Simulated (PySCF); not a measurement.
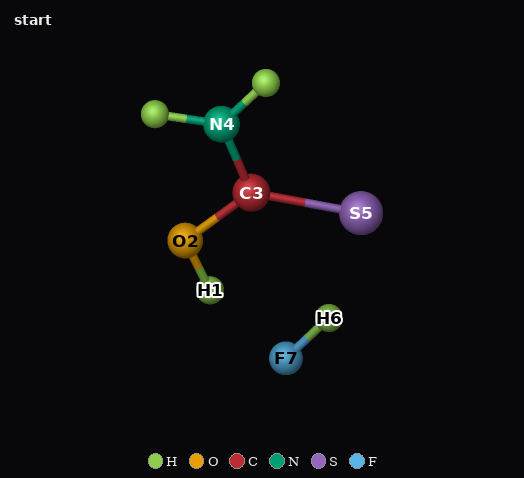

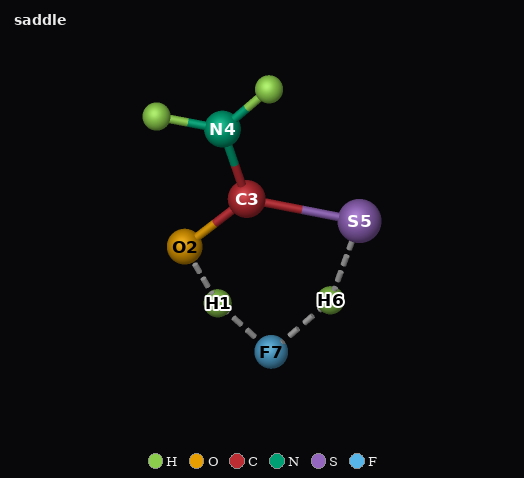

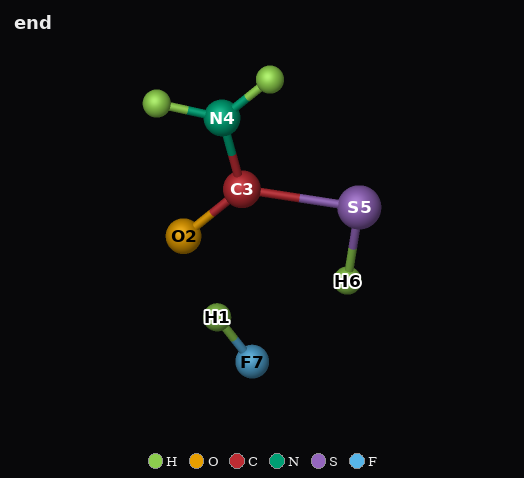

A saddle point and the two end points reached downhill from it. Broken sticks mark bonds that form or break. The species is neutral and a spin singlet. Geometries: PBE0-D4/def2-TZVP; all other levels are single points on them, and energies count from the start as drawn. Program: PySCF 2.14.0. In CBS estimates cores are frozen, and CCSD(T) − MP2 is taken in the smaller basis.

Which bonds form and which break from start to end?

Formed: H1–F7, S5–H6; broken: H1–O2, H6–F7. At the saddle point H1···F7 is 1.19 Å, S5···H6 is 1.51 Å, H1···O2 is 1.15 Å, H6···F7 is 1.29 Å.

Give the electronic barrier and the reaction energy from start to end in eV (no zero-point energy) with CCSD(T)/CBS (MP2 limit from def2-TZVPP and def2-QZVPP plus CCSD(T) − MP2); PBE0-D4/def2-TZVPP; PBE-D4/def2-SVP.

```tsv
level	barrier	reaction energy
CCSD(T)/CBS (MP2 limit from def2-TZVPP and def2-QZVPP plus CCSD(T) − MP2)	0.461	−0.014
PBE0-D4/def2-TZVPP	0.334	+0.023
PBE-D4/def2-SVP	0.143	+0.042
```

Wall times with 9 atoms in the input, where recorded: PBE-D4/def2-SVP (3 runs), 5.7 to 6.2 s each; PBE0-D4/def2-TZVPP (3 runs), 15 to 16 s each. They ran on 4 threads of Arm Neoverse V1. This isn't a like-for-like benchmark. The hosts were shared, so the times are rough.
